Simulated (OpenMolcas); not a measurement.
BHCl$_{2}$ (charge +1): single-point calculation (part 1 of 3)

System: BHCl$_{2}$, charge +1, multiplicity 2.
Method: MRCI/STO-3G (OpenMolcas 26.06).

The geometry is that of the parent species in another charge or spin state. The geometry comes from this level: GFN2-xTB.

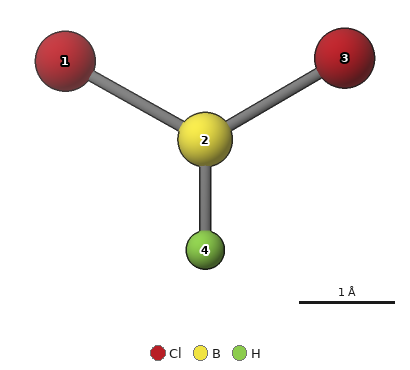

Fig. 1: The structure (ball-and-stick view, seen on its broad side; atoms are numbered from 1 in the order of the input). Bond lengths as drawn: B–Cl 1.70 Å and B–H 1.17 Å.

### Input
```
&GATEWAY
 BasLib=$CurrDir
 Coord
 4
 angstrom
 Cl      -1.497150      -0.669100      -0.016060
 B        0.010160       0.117640      -0.055190
 Cl       1.368780      -0.598620       0.674810
 H        0.118210       1.150080      -0.603560
 Basis=STO-3G
 Group=NoSym

&SEWARD

&RASSCF
 FileOrb=$CurrDir/step2.RasOrb
 Spin=2
 Nactel=3 0 0
 Inactive=18
 Ras2=3
 OrbListing=Nothing
 OrbAppear=Compact

&MOTRA
 LumOrb
 Frozen=11

&GUGA
 Electrons=17
 Spin=2
 Inactive=7
 Active=3
 CIAll=1

&MRCI
 SDCI
```

Launch command:
```bash
export MOLCAS_MEM=1860
pymolcas step5.input > step5.log
```

### Output
```
--- Start Module: gateway ---

                                              &GATEWAY

                       available to each process: 1.9 GB of memory, 1 thread

 Basis Set     1 Label: CL.STO-3G
 Basis set is read from library:.
 basistype.tbl is not found

 Basis Set     2 Label: B.STO-3G
 Basis set is read from library:.
 basistype.tbl is not found

 Basis Set     3 Label: CL.STO-3G
 Basis set is read from library:.
 basistype.tbl is not found

 Basis Set     4 Label: H.STO-3G
 Basis set is read from library:.
 basistype.tbl is not found

++    Symmetry information:
      ---------------------

                    Character Table for C1

                             E
                    a        1  x, y, xy, Rz, z, xz, Ry, yz, Rx, I
--

++    Basis set information:
      ----------------------

      Basis set label: CL.STO-3G.........

      Electronic valence basis set:
      ------------------
      Associated Effective Charge  17.000000 au
      Associated Actual Charge     17.000000 au
      Nuclear Model: Point charge

      Shell  nPrim  nBasis  Cartesian Spherical Contaminant
         s       9       3        X
         p       6       2        X

      Basis set label: B.STO-3G.........

      Electronic valence basis set:
      ------------------
      Associated Effective Charge   5.000000 au
      Associated Actual Charge      5.000000 au
      Nuclear Model: Point charge

      Shell  nPrim  nBasis  Cartesian Spherical Contaminant
         s       6       2        X
         p       3       1        X

      Basis set label: CL.STO-3G.........

      Electronic valence basis set:
      ------------------
      Associated Effective Charge  17.000000 au
      Associated Actual Charge     17.000000 au
      Nuclear Model: Point charge

      Shell  nPrim  nBasis  Cartesian Spherical Contaminant
         s       9       3        X
         p       6       2        X

      Basis set label: H.STO-3G.........

      Electronic valence basis set:
      ------------------
      Associated Effective Charge   1.000000 au
      Associated Actual Charge      1.000000 au
      Nuclear Model: Point charge

      Shell  nPrim  nBasis  Cartesian Spherical Contaminant
         s       3       1        X
--

++    Molecular structure info:
      -------------------------

                    ************************************************
                    **** Cartesian Coordinates / bohr, angstrom ****
                    ************************************************

     Center  Label                x              y              z                     x              y              z
        1      CL1             -2.829203      -1.264416      -0.030349             -1.497150      -0.669100      -0.016060
        2      B2               0.019200       0.222307      -0.104294              0.010160       0.117640      -0.055190
        3      CL3              2.586619      -1.131228       1.275206              1.368780      -0.598620       0.674810
        4      H4               0.223385       2.173336      -1.140563              0.118210       1.150080      -0.603560

                    ***************************************
                    *    InterNuclear Distances / bohr    *
                    ***************************************

               1 CL1           2 B2            3 CL3           4 H4
    1 CL1      0.000000
    2 B2       3.213909        0.000000
    3 CL3      5.572553        3.213522        0.000000
    4 H4       4.729589        2.218571        4.726623        0.000000

                    *******************************************
                    *    InterNuclear Distances / angstrom    *
                    *******************************************

               1 CL1           2 B2            3 CL3           4 H4
    1 CL1      0.000000
    2 B2       1.700728        0.000000
    3 CL3      2.948868        1.700522        0.000000
    4 H4       2.502790        1.174017        2.501221        0.000000
--

            Nuclear Potential Energy            114.20434183 au

--- Stop Module: gateway /rc=_RC_ALL_IS_WELL_ ---

--- Start Module: seward ---

                                              &SEWARD

                       available to each process: 1.9 GB of memory, 1 thread

               SEWARD will generate:
                  Multipole Moment integrals up to order  2
                  Kinetic Energy integrals
                  Nuclear Attraction integrals (point charge)
                  One-Electron Hamiltonian integrals
                  Velocity integrals
                  Orbital angular momentum around ( -0.0982  -0.9656   0.5031 )
                  Velocity quadrupole around ( -0.0982  -0.9656   0.5031 )
                  Two-Electron Repulsion integrals

                   Integrals are discarded if absolute value <: 1.00E-14
                   Integral cutoff threshold is set to       <: 1.00E-16

            Nuclear Potential Energy            114.20434183 au

      Basis set specifications :
      Symmetry species         a
      Basis functions           24

--- Stop Module: seward /rc=_RC_ALL_IS_WELL_ ---

--- Start Module: rasscf ---

                                              &RASSCF

                       available to each process: 1.9 GB of memory, 1 thread

      Header of the ONEINT file:
      --------------------------

      OrdInt status: non-squared

      Cartesian coordinates in angstrom:
      -----------------------------------------------------
      No.  Label        X            Y            Z
      -----------------------------------------------------
       1   CL1       -1.49715000  -0.66910000  -0.01606000
       2   B2         0.01016000   0.11764000  -0.05519000
       3   CL3        1.36878000  -0.59862000   0.67481000
       4   H4         0.11821000   1.15008000  -0.60356000
      -----------------------------------------------------
      Nuclear repulsion energy =  114.20434183

++    Wave function specifications:
      -----------------------------

      Number of closed shell electrons          36
      Number of electrons in active shells       3
      Max number of holes in RAS1 space          0
      Max nr of electrons in RAS3 space          0
      Number of inactive orbitals               18
      Number of active orbitals                  3
      Number of secondary orbitals               3
      Spin quantum number                      0.5
      State symmetry                             1
--

++    Orbital specifications:
      -----------------------

      Symmetry species                           1
                                                 a
      Frozen orbitals                            0
      Inactive orbitals                         18
      Active orbitals                            3
      RAS1 orbitals                              0
      RAS2 orbitals                              3
      RAS3 orbitals                              0
      Secondary orbitals                         3
      Deleted orbitals                           0
      Number of basis functions                 24
--

++    CI expansion specifications:
      ----------------------------

      Number of CSFs                             8
      Number of determinants                     9
      Number of root(s) required                 1
      Root chosen for geometry opt.              1
      CI root used                               1

      highest root included in the CI            1
      max. size of the explicit Hamiltonian      8
--

++    Optimization specifications:
      ----------------------------

      RASSCF algorithm: Conventional
      Maximum number of macro iterations       200
      Maximum number of SX iterations          100
      Threshold for RASSCF energy            1.000E-08
      Threshold for max MO rotation          1.000E-01
      Threshold for max BLB element          1.000E-04
      Level shift parameter                  5.000E-01
      Make Quasi-Newton update
--

      The MO-coefficients are taken from the file:
      step2.RasOrb
      Title: RASSCF average (pseudo-natural) orbitals

      Total molecular charge    1.00

      ************************************************************************************************************************
      *                                            Wave function control section                                             *
      ************************************************************************************************************************

                                         RASSCF iterations: Energy and convergence statistics
                                         ----------------------------------------------------

          iter iter root      energy       change     param      element    value   shift minimum  type update hh:mm:ss
 Nr of preliminary CI iterations:   1
        1   1    3    1  -933.79429558    0.00E+00  -1.09E-05   15  21 1  8.33E-06   0.45   0.00    SX    NO    0:00:00
        2   1    3    1  -933.79429558   -1.87E-10   5.59E-06   15  21 1  4.23E-06   0.45   0.00    SX    NO    0:00:00
        3   1    3    1  -933.79429558   -6.84E-11  -3.60E-06   15  21 1  2.12E-06   0.45   0.00    SX    NO    0:00:00
        4   1    3    1  -933.79429558   -3.31E-11  -3.12E-06   18  20 1 -1.55E-06   0.45   0.00    SX    NO    0:00:00
      Convergence after  4 iterations
        5   1    3    1  -933.79429558   -1.98E-11  -3.12E-06   18  20 1 -1.35E-06   0.45   0.00    SX    NO    0:00:00

      ************************************************************************************************************************
                                                      Wave function printout:
                       occupation of active orbitals, and spin coupling of open shells (u,d: Spin up or down)
      ************************************************************************************************************************

      Note: transformation to natural orbitals
      has been made, which may change the order of the CSFs.

      printout of CI-coefficients larger than  0.05 for root  1
      energy=    -933.794296
      conf/sym  111     Coeff  Weight
             1  2u0   0.99595 0.99192
             8  0u2   0.08219 0.00675

      Natural orbitals and occupation numbers for root  1
      sym 1:   1.984811   1.000027   0.015162

      ************************************************************************************************************************
      *                                                    Final results                                                     *
      ************************************************************************************************************************

++    Final optimization conditions:
      ------------------------------

      Average CI energy                            -933.79429558
      RASSCF energy for state  1                   -933.79429558
      Super-CI energy                                -0.00000000
      RASSCF energy change                           -0.00000000
      Max change in MO coefficients              -2.503E-06
      Max non-diagonal density matrix element    -3.117E-06
      Maximum BLB matrix element                 -1.351E-06
      (orbital pair  18,  20 in symmetry   1)
      Norm of electronic gradient            2.488E-06
--

      Final state energy(ies):
      ------------------------

::    RASSCF root number  1 Total energy:   -933.79429558
      Von Neumann Entropy (Root   1) =  0.56430

      Mulliken population analysis for root number:  1
      -----------------------------------------------

++    Molecular charges:
      ------------------

      Mulliken charges per centre
      ---------------------------

                CL1     B2      CL3     H4
      Total   16.5157  4.6338 16.9599  0.8905

      N-E      0.4843  0.3662  0.0401  0.1095

      Total electronic charge=   39.000000

      Total            charge=    1.000000
--

      Expectation values of various properties for root number:  1
      -----------------------------------------------------------

++    Molecular properties:
      ---------------------

      Charge (e):
                      =    1.0000
      Dipole Moment (debye):
      Origin of the operator (angstrom)=   -0.0520   -0.5110    0.2662
                   X= -3.3685E+00               Y=  1.2200E+00               Z= -1.5024E+00           Total=  3.8849E+00
      Center of Charge (angstrom)
                     X=   -0.75325162               Y=   -0.25697188               Z=   -0.04654755
      Quadrupole Moment (debye*angstrom):
      Origin of the operator (angstrom)=   -0.0520   -0.5110    0.2662
                  XX= -2.3027E+01              XY= -7.6608E-02              XZ=  1.0648E+00              YY= -2.5598E+01
                  YZ= -8.0647E-01              ZZ= -2.6345E+01
      In traceless form (debye*angstrom)
                  XX=  2.9449E+00              XY= -1.1491E-01              XZ=  1.5973E+00              YY= -9.1215E-01
                  YZ= -1.2097E+00              ZZ= -2.0327E+00
--

      Mulliken spin population analysis for root number:  1
      ---------------------------------------------------

++    Molecular charges:
      ------------------

      Mulliken spin population per centre
      ---------------------------

                CL1     B2      CL3     H4
      Total    0.9172 -0.0124  0.0643  0.0309

      Total electronic spin=    1.000000
--

      Average orbitals are written to the RASORB file
      Natural orbitals for root   1 are written to the RASORB.1 file
      Spin density orbitals for root   1 are written to the SPDORB.1 file

--- Stop Module: rasscf /rc=_RC_ALL_IS_WELL_ ---

--- Start Module: motra ---

                                               &MOTRA

                       available to each process: 1.9 GB of memory, 1 thread

      *** WARNING: Default frozen orbitals is overwritten by user input.
      *** Default values:  11

      Header of the integral files:

      Header of MO coefficients source file:
      * RASSCF average (pseudo-natural) orbitals

      Cartesian coordinates in angstrom:
      -----------------------------------------------------
      No.  Label        X            Y            Z
      -----------------------------------------------------
       1   CL1       -1.49715000  -0.66910000  -0.01606000
       2   B2         0.01016000   0.11764000  -0.05519000
       3   CL3        1.36878000  -0.59862000   0.67481000
       4   H4         0.11821000   1.15008000  -0.60356000
      -----------------------------------------------------
      Nuclear repulsion energy =  114.20434183

      Orbital specifications:
      -----------------------

      Symmetry species:              1
      Number of basis functions:    24
      Frozen orbitals:              11
      Deleted orbitals:              0
      Number of orbitals used:      13

       SYMMETRY  BASIS FUNCTIONS       ORBITALS      INTEGRALS   CPU(SEC)  I/O(SEC)
        1 1 1 1   24  24  24  24    13  13  13  13        4186       0.00      0.00

       TOTAL CPU TIME(SEC)    0.00TOTAL I/O TIME(SEC)    0.00

--- Stop Module: motra /rc=_RC_ALL_IS_WELL_ ---

--- Start Module: guga ---

                                               &GUGA

                       available to each process: 1.9 GB of memory, 1 thread

      ************************************************************************************************************************
      *                                                        Title:                                                        *
      *                                                 (No title was given)                                                 *
      ************************************************************************************************************************

      ALL SINGLE AND DOUBLE REPLACEMENTS

      NUMBER OF ELECTRONS IN CI        17
      TOTAL SPIN QUANTUM NUMBER      0.50

              ORBITALS PER SYMMETRY
                  1
      INACTIVE    7
      ACTIVE      3
      VALENCE     0
      CORE        0
      ONEOCC      0
  Number of vertices                  146                  123

      INTERNAL CONFIGURATIONS (FORMAL)

      NUMBER OF VALENCE STATES             218
      NUMBER OF DOUBLET COUPLED SINGLES    632
      NUMBER OF TRIPLET COUPLED DOUBLES    255
      NUMBER OF SINGLET COUPLED DOUBLES    290

      OCCUPATION OF REFERENCE STATES

      REF.STATE  ORB: 1   2   3
          1           0   1   2
          2           0   2   1
          3           1   0   2
          4           1   1   1
          5           1   1   1
          6           1   2   0
          7           2   0   1
          8           2   1   0
      WAVE-FUNCTION SYMMETRY LABEL:  1

      INTERNAL CONFIGURATIONS (REAL)

      NUMBER OF VALENCE STATES             218
      NUMBER OF DOUBLET COUPLED SINGLES    632
      NUMBER OF TRIPLET COUPLED DOUBLES    255
      NUMBER OF SINGLET COUPLED DOUBLES    290

      COEFFICIENTS FOR DIAG    18667
      TIME FOR DIAG                0
```

Time and hardware: the OpenMolcas run behind this (4 atoms in its input) took 1.6 s of wall time on one thread of Intel Xeon 6975P-C (Granite Rapids). The host was shared, so the time is rough.
